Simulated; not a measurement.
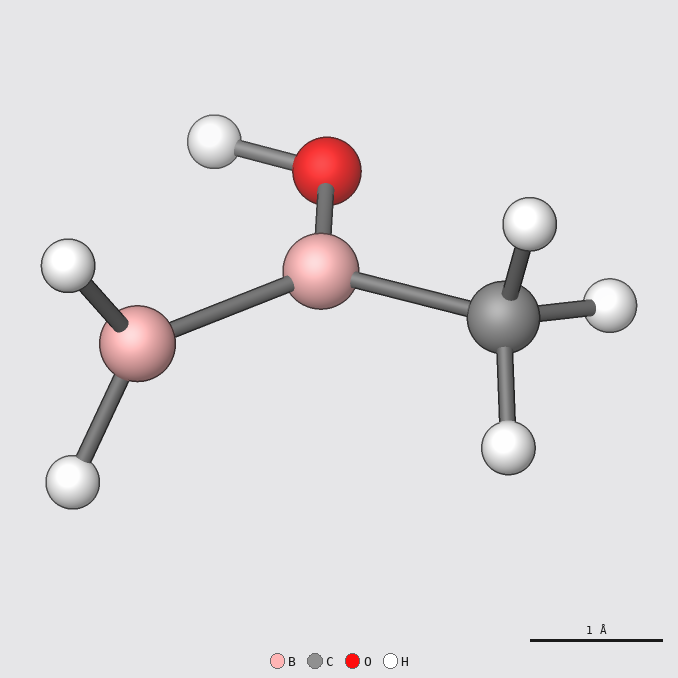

The picture shows the input geometry.

Input file:

```yaml
crystal:
  periodic: [false, false, false]
  atoms:
    - {symbol: B, position_ang: [-1.157384, 0.826847, -0.622105]}
    - {symbol: B, position_ang: [0.289403, 0.045904, -0.271047]}
    - {symbol: C, position_ang: [0.377312, -0.834654, 1.032241]}
    - {symbol: O, position_ang: [1.432597, 0.117828, -1.017867]}
    - {symbol: H, position_ang: [-2.010441, 0.312082, -1.292162]}
    - {symbol: H, position_ang: [-1.440363, 1.898922, -0.162158]}
    - {symbol: H, position_ang: [-0.546496, -1.370995, 1.265904]}
    - {symbol: H, position_ang: [1.200401, -1.552476, 0.975699]}
    - {symbol: H, position_ang: [0.572651, -0.174460, 1.886722]}
    - {symbol: H, position_ang: [1.365320, 0.679802, -1.792327]}
basis:
  gaussian: {orbitals: "6-31G*"}
magnetization: {spin_polarized: true, initial_magnetization: 0}
hamiltonian: {xc: {name: r2SCAN}, dispersion: d3bj}
md: {timestep: 0.5 fs, n_steps: 20, ensemble: nvt_nose_hoover, temperature: 700, initial_velocities: maxwell_boltzmann, seed: 122}
```

It was started with:

```sh
dft run in.yaml --threads 2 --pin off --events-out ev --progress --plain --max-ram 4352MiB
```

Output (its end):

```
mean field -4531.28893786 eV, -166.5217970484 hartree, gradient 2.6e-5 eV, S^2 0.000000; 1 other end points of the search recorded, 0 dependent functions left out
the calculation of the forces begins
reference -4531.28894501 eV, -166.5217973112 hartree; 15, 15 occupied and 57, 57 virtual orbitals, 856 factors
md step    20: t =    10.00 fs  T =   356.1 K  F+E_penalty+E_count = -4531.33096159 eV  E_kin = 0.368197 eV  conserved = -4530.96409628 eV  (32 SCF iters)
Total energy: -4531.33096874 eV, -166.5233416547 hartree
Atom 0 at    -1.160645     0.847226    -0.597299 Å, force     0.481196    -3.526214    -1.221403 eV/Å
Atom 1 at     0.283883    -0.003649    -0.339905 Å, force     0.157141     0.503071     1.665255 eV/Å
Atom 2 at     0.372350    -0.827881     1.066697 Å, force    -1.205486     0.046728    -1.343770 eV/Å
Atom 3 at     1.463032     0.134561    -1.019339 Å, force    -0.693031     0.634415    -1.696115 eV/Å
Atom 4 at    -2.109653     0.291539    -1.098171 Å, force    -0.020149     0.218272     0.016402 eV/Å
Atom 5 at    -1.303360     1.858575    -0.191416 Å, force    -0.482053     2.916185     1.112823 eV/Å
Atom 6 at    -0.580161    -1.422073     1.094032 Å, force     0.791199    -0.005566     0.318454 eV/Å
Atom 7 at     1.257101    -1.483774     1.046513 Å, force    -0.195422     0.110639     0.344075 eV/Å
Atom 8 at     0.329366    -0.158569     1.942666 Å, force     0.286235    -0.173053    -0.171191 eV/Å
Atom 9 at     1.218019     0.673759    -1.826734 Å, force     0.880370    -0.724477     0.975470 eV/Å
Dipole moment:    -0.075872     0.138606    -0.205863 e Å
```

The run converged.

Time and hardware: the calculation behind this (10 atoms in its input) took 70 s of wall time on 2 threads of Arm Neoverse V1. The host was shared with other jobs. The program was a development build.
